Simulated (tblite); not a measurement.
CoH10BrO5 (charge +2): geometry relaxation (part 1 of 3)

System: CoH10BrO5, charge +2, multiplicity 5.
Method: GFN2-xTB, R-SCC (tblite 0.8.0).

The geometry comes from this level: GFN2-xTB.

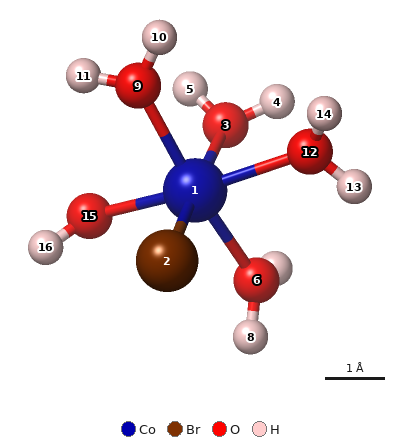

*The starting structure (ball-and-stick view, seen at a tilt; atoms are numbered from 1 in the order of the input). Sticks mark near contacts.*

Bond lengths as drawn: Br–Co 2.35 Å, Co–O 2.11 to 2.20 Å and H–O 0.97 Å.

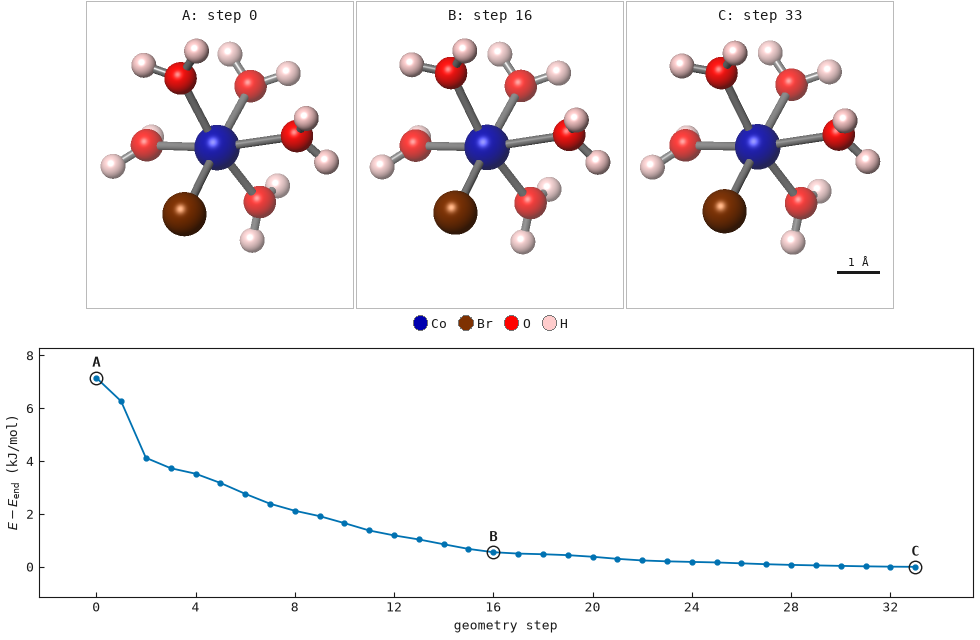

*Frames of the relaxation (ball-and-stick view, seen at a tilt) above the curves, on which the letters mark them (steps are counted from 0).*

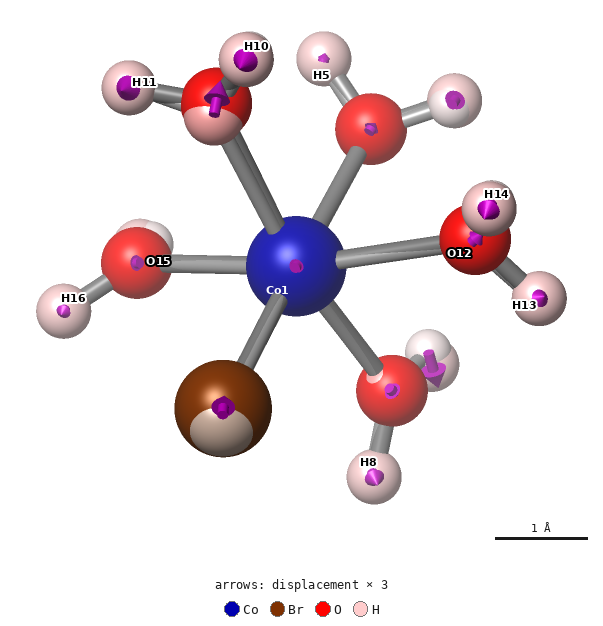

*Start (faint) and end (solid) with the displacements as pink arrows, magnified 3 times (ball-and-stick view, seen at a tilt). The two geometries are laid on each other by the best rigid fit.*

The largest move after the best rigid fit is that of H7, 0.16 Å. By element the largest moves are H 0.16 Å, O 0.15 Å, Br 0.11 Å, Co 0.04 Å. Among the contacts that change: Co1–O9 2.110 → 2.179 Å, Co1–Br2 2.349 → 2.285 Å, Co1–O12 2.139 → 2.192 Å, Co1–O6 2.138 → 2.180 Å. Among the angles that change: Co1–O6–H7 118.0° → 123.4°, Co1–O6–H8 129.5° → 125.5°, Co1–O15–H17 121.1° → 124.8°. After 33 geometry steps the energy has fallen by 7.16 kJ/mol. The largest force component goes from 0.61 to 0.015 eV/Å. (Atoms are counted from 1 in the order of the input.)

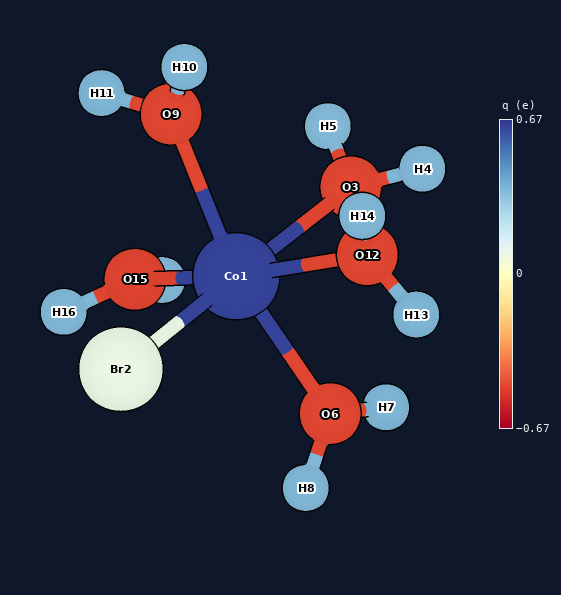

*Mulliken charges, as the colour of each atom (ball-and-stick view, seen at a tilt; atoms are numbered from 1 in the order of the input).*

By element: Co +0.64, Br +0.08, O −0.49 to −0.48 and H +0.37 e.

The input that produced these results follows, with the program's output.

**Input (calc.py)**
```python
import json
import numpy as np
from ase.io import read
from tblite.ase import TBLite
from ase.units import Debye
from ase.optimize import LBFGS

mol = read("start.xyz")
start = mol.get_positions()

mol.calc = TBLite(method="GFN2-xTB", charge=2, multiplicity=5, verbosity=0)
opt = LBFGS(mol, trajectory="opt.traj", logfile="-")
done = opt.run(fmax=0.02, steps=300)
print("converged:", done, "after", opt.nsteps, "steps")
print(f"Energy: {mol.get_potential_energy():.6f} eV")
print(f"Dipole: {np.linalg.norm(mol.get_dipole_moment()) / Debye:.4f} D")
print("Charges:", np.round(mol.get_charges(), 4))
print("Final positions (angstrom):")
for a in mol:
    print(f"{a.symbol:<2} {a.x:12.6f} {a.y:12.6f} {a.z:12.6f}")
print(f"largest displacement {np.linalg.norm(mol.positions - start, axis=1).max():.4f} angstrom")
json.dump(dict(energy=mol.get_potential_energy(), forces=mol.get_forces().tolist(), dipole=mol.get_dipole_moment().tolist(), charges=mol.get_charges().tolist(),
               symbols=mol.get_chemical_symbols(), start=start.tolist(), final=mol.positions.tolist(), success=bool(done)), open("results.json", "w"))
```

**File start.xyz**
```
17

Co    -0.012240     0.017470     0.539570
Br     0.050560     0.066870     2.887470
O     -0.032590     0.034410    -1.663690
H      0.027920     0.893580    -2.102110
H     -0.640560    -0.496880    -2.194500
O      2.091430     0.077530     0.161900
H      2.388200     0.047740    -0.759030
H      2.821020    -0.254610     0.699370
O     -2.112060    -0.105490     0.367790
H     -2.764770     0.581520     0.178310
H     -2.578190    -0.951130     0.331940
O      0.075040     2.132660     0.235360
H      0.928160     2.587210     0.265840
H     -0.600610     2.797730     0.418920
O     -0.018250    -2.116290     0.245300
H     -0.005330    -2.798430     0.927850
H      0.382270    -2.513890    -0.540290
```

Launched with:
```bash
python calc.py
```

**What the program printed**
```
Step     Time          Energy          fmax
LBFGS:    0 19:16:14     -876.245451        0.607882
LBFGS:    1 19:16:14     -876.254639        0.506124
LBFGS:    2 19:16:14     -876.276853        0.233426
LBFGS:    3 19:16:14     -876.280931        0.125172
LBFGS:    4 19:16:14     -876.283080        0.163345
LBFGS:    5 19:16:14     -876.286698        0.187020
LBFGS:    6 19:16:14     -876.290971        0.210118
LBFGS:    7 19:16:14     -876.294853        0.182971
LBFGS:    8 19:16:14     -876.297621        0.110828
LBFGS:    9 19:16:14     -876.299731        0.132675
LBFGS:   10 19:16:14     -876.302472        0.155663
LBFGS:   11 19:16:14     -876.305364        0.162712
LBFGS:   12 19:16:14     -876.307289        0.143365
LBFGS:   13 19:16:14     -876.308877        0.116817
LBFGS:   14 19:16:14     -876.310759        0.140243
LBFGS:   15 19:16:14     -876.312591        0.136733
LBFGS:   16 19:16:14     -876.313881        0.089788
LBFGS:   17 19:16:14     -876.314421        0.052063
LBFGS:   18 19:16:14     -876.314673        0.044097
LBFGS:   19 19:16:14     -876.315036        0.057280
LBFGS:   20 19:16:14     -876.315661        0.084352
LBFGS:   21 19:16:14     -876.316483        0.120282
LBFGS:   22 19:16:14     -876.317114        0.053755
LBFGS:   23 19:16:14     -876.317461        0.068794
LBFGS:   24 19:16:14     -876.317689        0.040420
LBFGS:   25 19:16:14     -876.317896        0.048538
LBFGS:   26 19:16:14     -876.318249        0.071476
LBFGS:   27 19:16:14     -876.318593        0.061716
LBFGS:   28 19:16:14     -876.318857        0.064392
LBFGS:   29 19:16:14     -876.319053        0.057791
LBFGS:   30 19:16:14     -876.319244        0.041905
LBFGS:   31 19:16:14     -876.319423        0.046955
LBFGS:   32 19:16:14     -876.319551        0.030178
LBFGS:   33 19:16:14     -876.319618        0.018562
converged: True after 33 steps
Energy: -876.319618 eV
Dipole: 0.3534 D
Charges: [ 0.6363  0.0846 -0.4859  0.3673  0.3663 -0.4865  0.3716  0.371  -0.4825
  0.3711  0.3726 -0.4816  0.3724  0.3701 -0.487   0.37    0.3701]
Final positions (angstrom):
Co    -0.001030     0.012149     0.497357
Br     0.046528     0.029094     2.781427
O     -0.037126     0.045894    -1.709192
H      0.047736     0.881936    -2.186472
H     -0.663120    -0.487676    -2.215777
O      2.148970     0.077536     0.140584
H      2.544575     0.025039    -0.739703
H      2.830260    -0.208675     0.764001
O     -2.160400    -0.113900     0.230467
H     -2.800082     0.607736     0.297031
H     -2.646004    -0.924748     0.435664
O      0.050263     2.185048     0.212172
H      0.900007     2.642474     0.282912
H     -0.614265     2.815820     0.521828
O     -0.009378    -2.163683     0.235602
H     -0.013597    -2.793492     0.969434
H      0.376664    -2.630554    -0.517335
largest displacement 0.1592 angstrom
```

**Trajectory as extended XYZ (Å, eV, eV/Å), 29 of the 34 frames kept, from step=0 to step=33**
```
17
Properties=species:S:1:pos:R:3:forces:R:3 step=0 energy=-876.24545
Co   -0.0122    0.0175    0.5396    0.0522  -0.0078   0.6056
Br    0.0506    0.0669    2.8875    0.0296  -0.0308  -0.1724
O    -0.0326    0.0344   -1.6637   -0.0586   0.0220  -0.1898
H     0.0279    0.8936   -2.1021    0.0096  -0.0244  -0.0626
H    -0.6406   -0.4969   -2.1945    0.0267   0.0137  -0.0377
O     2.0914    0.0775    0.1619    0.1404   0.0111  -0.2018
H     2.3882    0.0477   -0.7590    0.0833   0.0029   0.0552
H     2.8210   -0.2546    0.6994    0.0567  -0.0152   0.0941
O    -2.1121   -0.1055    0.3678   -0.2107   0.0061  -0.1676
H    -2.7648    0.5815    0.1783   -0.0532  -0.0048   0.0581
H    -2.5782   -0.9511    0.3319   -0.0740  -0.0092   0.0683
O     0.0750    2.1327    0.2354    0.0040   0.1519  -0.1712
H     0.9282    2.5872    0.2658   -0.0091   0.0519   0.0650
H    -0.6006    2.7977    0.4189   -0.0082   0.0624   0.0846
O    -0.0182   -2.1163    0.2453    0.0271  -0.1374  -0.1782
H    -0.0053   -2.7984    0.9278   -0.0072  -0.0396   0.1100
H     0.3823   -2.5139   -0.5403   -0.0086  -0.0527   0.0404
17
Properties=species:S:1:pos:R:3:forces:R:3 step=1 energy=-876.25464
Co   -0.0115    0.0174    0.5482    0.0423  -0.0057   0.5043
Br    0.0510    0.0664    2.8850    0.0297  -0.0300  -0.1514
O    -0.0334    0.0347   -1.6664   -0.0036   0.0118  -0.0664
H     0.0281    0.8932   -2.1030    0.0065   0.0189  -0.0882
H    -0.6402   -0.4967   -2.1950   -0.0226  -0.0208  -0.0800
O     2.0934    0.0777    0.1590    0.1132  -0.0038   0.0035
H     2.3894    0.0478   -0.7582    0.1326  -0.0061  -0.0906
H     2.8218   -0.2548    0.7007    0.0134   0.0077   0.0432
O    -2.1151   -0.1054    0.3654   -0.0880  -0.0282  -0.1363
H    -2.7655    0.5815    0.1791   -0.1209   0.0531   0.0371
H    -2.5793   -0.9513    0.3329   -0.0990  -0.0324   0.0614
O     0.0751    2.1348    0.2329   -0.0216   0.1096  -0.1614
H     0.9280    2.5880    0.2668    0.0158   0.0692   0.0625
H    -0.6007    2.7986    0.4201   -0.0078   0.0662   0.0822
O    -0.0179   -2.1183    0.2427   -0.0337  -0.1076   0.0055
H    -0.0054   -2.7990    0.9294   -0.0042   0.0088   0.0406
H     0.3821   -2.5146   -0.5397    0.0479  -0.1106  -0.0659
17
Properties=species:S:1:pos:R:3:forces:R:3 step=2 energy=-876.27685
Co   -0.0082    0.0169    0.5873    0.0040  -0.0012   0.0389
Br    0.0531    0.0642    2.8735    0.0306  -0.0234  -0.0110
O    -0.0351    0.0358   -1.6744    0.0659  -0.0242   0.1866
H     0.0286    0.8935   -2.1087   -0.0090   0.0556  -0.1042
H    -0.6405   -0.4973   -2.1997   -0.0618  -0.0295  -0.0999
O     2.1023    0.0778    0.1540   -0.0175   0.0071   0.1732
H     2.3977    0.0476   -0.7610    0.1603  -0.0241  -0.1679
H     2.8239   -0.2549    0.7052    0.0268   0.0119  -0.0144
O    -2.1246   -0.1066    0.3547    0.1278  -0.0273  -0.0779
H    -2.7725    0.5838    0.1824   -0.1773   0.0731   0.0159
H    -2.5857   -0.9530    0.3375   -0.1430  -0.0495   0.0411
O     0.0742    2.1438    0.2210   -0.0389   0.0204  -0.1029
H     0.9285    2.5925    0.2713    0.0162   0.0791   0.0460
H    -0.6013    2.8033    0.4261    0.0091   0.0580   0.0652
O    -0.0187   -2.1268    0.2384   -0.0766   0.0102   0.1422
H    -0.0058   -2.7996    0.9342    0.0104   0.0041  -0.0329
H     0.3841   -2.5211   -0.5417    0.0727  -0.1403  -0.0976
17
Properties=species:S:1:pos:R:3:forces:R:3 step=4 energy=-876.28308
Co   -0.0068    0.0167    0.6029   -0.0116   0.0039  -0.1629
Br    0.0553    0.0624    2.8694    0.0298  -0.0180   0.0599
O    -0.0349    0.0359   -1.6728   -0.0261   0.0114   0.0495
H     0.0284    0.8937   -2.1140   -0.0073  -0.0583  -0.0115
H    -0.6413   -0.4972   -2.2038    0.0373   0.0437   0.0149
O     2.1061    0.0782    0.1543    0.0265   0.0010  -0.0223
H     2.4062    0.0466   -0.7646    0.0741  -0.0167   0.0472
H     2.8265   -0.2546    0.7068    0.0319   0.0108  -0.0173
O    -2.1265   -0.1075    0.3465   -0.0261  -0.0043  -0.0922
H    -2.7804    0.5854    0.1850   -0.0475  -0.0460   0.0443
H    -2.5933   -0.9540    0.3412   -0.0738   0.0498   0.0389
O     0.0729    2.1492    0.2123   -0.0067   0.0413  -0.0526
H     0.9284    2.5971    0.2750   -0.0295   0.0446   0.0295
H    -0.6008    2.8072    0.4312    0.0232   0.0291   0.0485
O    -0.0206   -2.1305    0.2385    0.0035  -0.0130  -0.0145
H    -0.0055   -2.8006    0.9356    0.0108  -0.0268  -0.0133
H     0.3863   -2.5280   -0.5433   -0.0085  -0.0525   0.0539
17
Properties=species:S:1:pos:R:3:forces:R:3 step=5 energy=-876.28670
Co   -0.0066    0.0167    0.6037   -0.0160   0.0091  -0.1861
Br    0.0577    0.0607    2.8699    0.0262  -0.0144   0.0471
O    -0.0355    0.0362   -1.6690   -0.0724   0.0290  -0.0594
H     0.0279    0.8916   -2.1175    0.0096  -0.0825   0.0416
H    -0.6404   -0.4955   -2.2058    0.0713   0.0478   0.0744
O     2.1088    0.0785    0.1546    0.0531  -0.0017  -0.1393
H     2.4141    0.0454   -0.7653    0.0214  -0.0064   0.1462
H     2.8290   -0.2540    0.7066    0.0408   0.0044   0.0077
O    -2.1277   -0.1083    0.3384   -0.1267   0.0094  -0.0964
H    -2.7870    0.5847    0.1881    0.0262  -0.0845   0.0562
H    -2.6007   -0.9527    0.3447   -0.0270   0.0771   0.0402
O     0.0718    2.1535    0.2055    0.0126   0.0618  -0.0176
H     0.9272    2.6015    0.2782   -0.0425   0.0192   0.0165
H    -0.5996    2.8106    0.4358    0.0173   0.0099   0.0378
O    -0.0218   -2.1327    0.2389    0.0517  -0.0336  -0.1101
H    -0.0049   -2.8021    0.9354    0.0042  -0.0452   0.0239
H     0.3874   -2.5341   -0.5424   -0.0499   0.0007   0.1172
```

Cost: the tblite run behind this (17 atoms in its input) took 2.1 s of wall time on one thread of Intel Xeon at 2.5 GHz (Skylake/Cascade Lake). The host was shared with other jobs.
